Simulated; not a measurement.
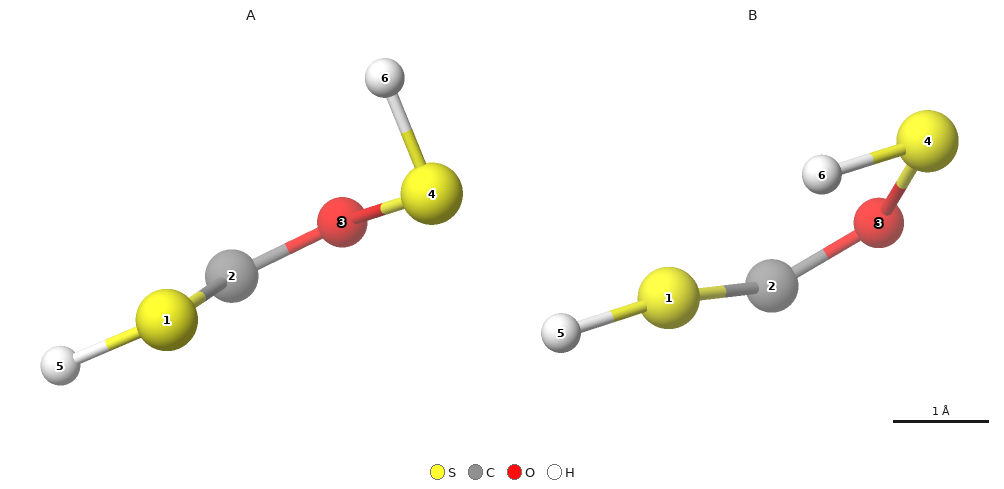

Two geometries of CH2OS2, drawn at one scale. One is the start of a relaxation, the other its converged end. A ball-and-stick model, seen from a free direction.

Computed with an electronic-structure code, UHF/def2-SVP. (collinear spin; force threshold 0.02 eV/Å; at most 50 steps)

Which geometry has the lower energy?

Answer. Structure A is the relaxed one. The run was meant to prepare an end point of a later path (hydrogen shift) calculation, from a guessed geometry; whether the relaxed structure still is that end point isn't judged here. After 19 accepted moves (22 points after the start) the energy has fallen by 85.9 kcal/mol. The largest force component goes from 5.7 to 0.013 eV/Å. The line search rejected the trial steps at points 10, 16, 18 of the run, counted from 0. The forces were under the threshold at step 19 (counted from 0), but the run went on from there. The largest move after the best rigid fit is that of H6, 1.25 Å. Largest moves by element: H 1.25 Å, S 0.59 Å, C 0.44 Å, O 0.40 Å. Among the contacts that change: S1–C2 1.624 → 1.746 Å, S1–S4 3.189 → 3.091 Å, S1–H5 1.380 → 1.333 Å, S4–H6 1.364 → 1.335 Å. Bond angles that change, for instance: C2–S1–H5 160.3° → 93.9°, S1–C2–O3 127.1° → 115.8°, C2–O3–S4 122.2° → 127.2°. Among other motions, groups turn about O3–S4 by about 90°. Cost: 69 s on 1 thread of Arm Neoverse V1, on a shared host, peak memory 0.17 GiB.
